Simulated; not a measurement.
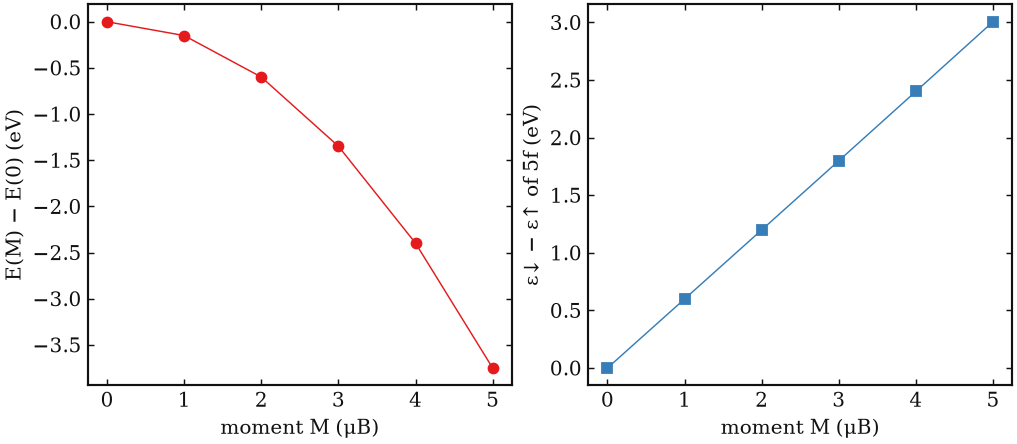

For Cf³⁺ in [Rn] 5f9, the spin moment of the 5f shell is fixed at a series of values. The calculation used the in-house radial solver at this level: scalar-relativistic Kohn-Sham, PBE, spin-polarised, spherical densities, finite nucleus. The plot shows the energy and the exchange splitting.

Describe both curves.

The energy falls with the moment, to −3.75 eV at M = 5 μB, the largest moment run, in line with Hund's first rule (at fractional spins the functional's fractional-spin error adds to the fall). A fit E = −I M²/4 gives an exchange integral I of about 0.60 eV, and the exchange splitting grows nearly in proportion to M, to 3.01 eV (0.60 eV per μB).

Run times: 6 timed runs behind this took 0.43 to 0.44 s of wall time each (median 0.44 s), on one thread (processor not recorded).
